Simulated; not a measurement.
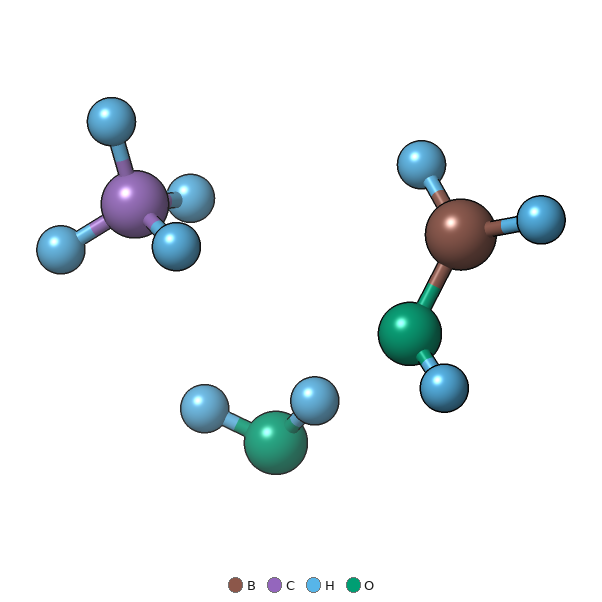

A ball-and-stick model of a molecule.

The geometry was computed by an optimisation with PBE0-D4/def2-TZVP. No frequency run is at hand to confirm it as a minimum.

Describe the molecule.

It has 13 atoms: 1 carbon, 9 hydrogen, 1 boron and 2 oxygen (CH₉BO₂). Judged by distances it falls into 3 fragments: BH3O, CH4, H2O. The point group is C1. Coordination: 1 B trigonal planar; 1 C tetrahedral; 2 O bent.

Timing: the PBE0-D4/def2-TZVP run behind this (13 atoms in its input) took 84 s on 4 threads (processor not recorded). The program was a development build.
